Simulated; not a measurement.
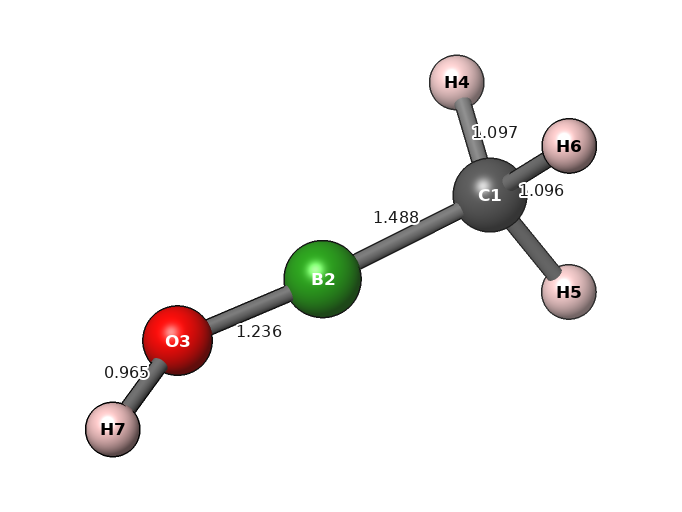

The numbers beside the sticks are distances in Å. Sticks don't show bond order. State: charge +1, singlet. The geometry was computed by an optimisation with PBE0-D4/def2-TZVP. No frequency run is at hand to confirm it as a minimum.

Which of the marked bonds are single, double, triple or aromatic?

Answer. C1–B2 single; C1–H4 single; C1–H6 single; B2–O3 double; O3–H7 single. This is one Lewis structure.

Give the structure as SMILES.

Answer. [H]/[O+]=B/C

Timing: the PBE0-D4/def2-TZVP relaxation behind this (7 atoms in its input) took 34 s (wall time) on 2 threads of Intel Xeon. The host was shared, and the program was a development build.
